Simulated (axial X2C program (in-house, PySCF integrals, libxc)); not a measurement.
## YGa: relativistic diatomic calculation

System: YGa, single determinant with M_S = 1 and |Λ| = 0.
Method: PBE0, spin-free X2C-1e, Y dyall-cv3z, Ga dyall-cv3z (cores contracted) (axial X2C program (in-house, PySCF integrals, libxc)).

Input:
```
{"zs": [39, 31], "q": 0, "bas": ["dyall-cv3z", "dyall-cv3z"], "levels": ["PBE0", "HF", "BLYP"], "cc": true, "r0": 2.87, "thr": -1.0, "nmax": 90, "npts": 10, "nst": 2, "ntry": 6}
```

The line is the task of a batch: nuclear charges, charge, bases, the levels to run, a first guess of the distance and further settings. This report covers PBE0 without spin-orbit coupling. The log is that of the reference distance 2.771 Å, started from orbitals converged before.

The run was one of a batch that the task file lists, launched with:
```bash
python <driver script> task.json out
```

The program's output:
```
spin-free X2C-1e  PBE0
basis functions 269  fitting functions 1361  grid points 5803
iter        total energy     max residual
   1      -5328.331889905     3.44e-05
   2      -5328.331889916     2.83e-05
   3      -5328.331889924     1.08e-05
converged
one-electron -7846.60011718  Coulomb 2473.38120286  exact exchange -45.70897556  xc functional -140.28644249  nuclear repulsion 230.88244244
```

The points of the curve:

| R (Å) | E (hartree) | dipole (D; origin at the first atom, positive when the second is positive) | highest filled (eV) | lowest empty (eV) |
| --- | --- | --- | --- | --- |
| 2.605 | −5328.328783 | −1.83 | −4.44 | −2.33 |
| 2.688 | −5328.331210 | −1.86 | −4.47 | −2.33 |
| 2.771 | −5328.331890 | −1.87 | −4.49 | −2.32 |
| 2.868 | −5328.331017 | −1.86 | −4.41 | −2.31 |
| 2.965 | −5328.328833 | −1.84 | −4.30 | −2.30 |

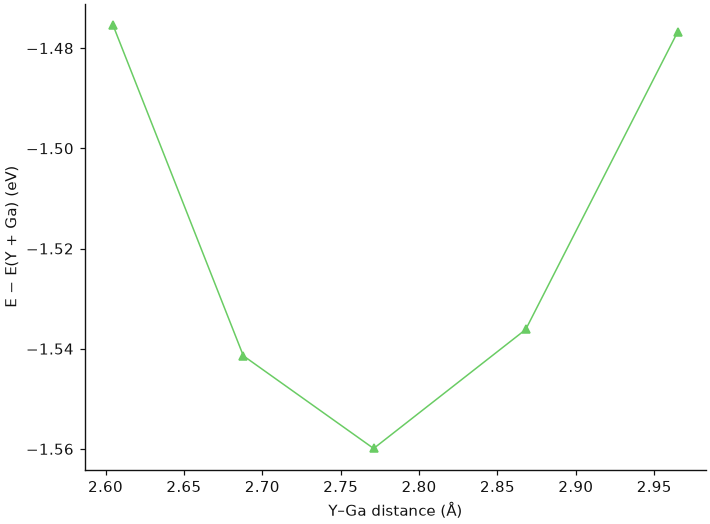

**Figure 1.** Energy at 5 bond lengths, for one set of occupations held fixed; the line joins the points. A polynomial of degree 3 through 5 points gives rₑ = 2.768 Å, ωₑ = 192.3 cm⁻¹ and Bₑ = 0.05667 cm⁻¹. The minimum lies 1.56 eV below Y + Ga, each computed as one determinant at the same level.

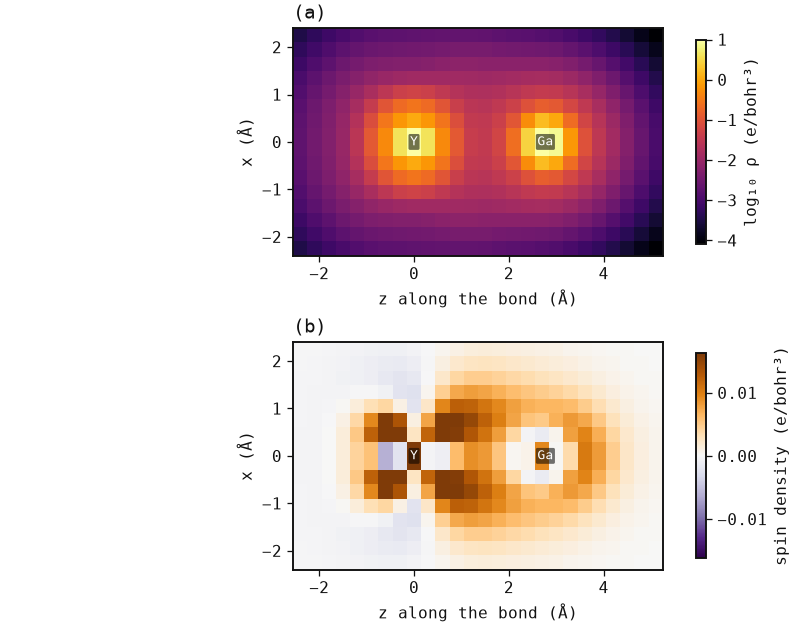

**Figure 2.** (a) electron density on a logarithmic scale; (b) spin density, in a plane that holds the axis, at 2.77 Å, on points 0.3 Å apart (one half computed, the other mirrored); the structure near the nuclei is finer than these points.

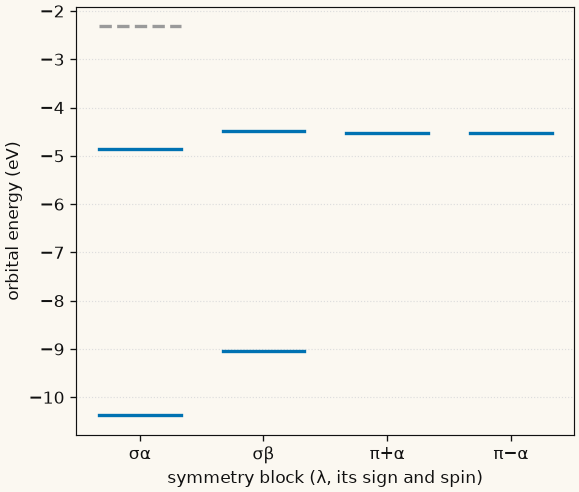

**Figure 3.** Orbital energies near the frontier at 2.77 Å, filled (solid) and empty (dashed); a label such as π−α means λ = −1 and α spin. The highest filled orbital (σβ; 65 % Y s, 15 % Ga p) lies at −4.49 eV, the lowest empty one (σα; 36 % Y d, 34 % Y s) at −2.32 eV.

Key numbers:

- outcome: converged
- bond length rₑ: 2.768 Å
- ωₑ: 192.3 cm⁻¹
- energy at the minimum: −5328.33189 hartree
- depth below the fragments: 1.56 eV
- largest ⟨S²⟩ along the curve: 2.36
- hardware: 1 thread of Arm Neoverse V1, 24 GiB of memory available, shared host
- wall time: 17 s
- peak memory: 0.61 GiB

Remarks:

⟨S²⟩ reaches 2.36 where a pure state of this multiplicity has 2.00, so the determinant is spin-contaminated. Limits: 5 of the 10 points asked for were kept.
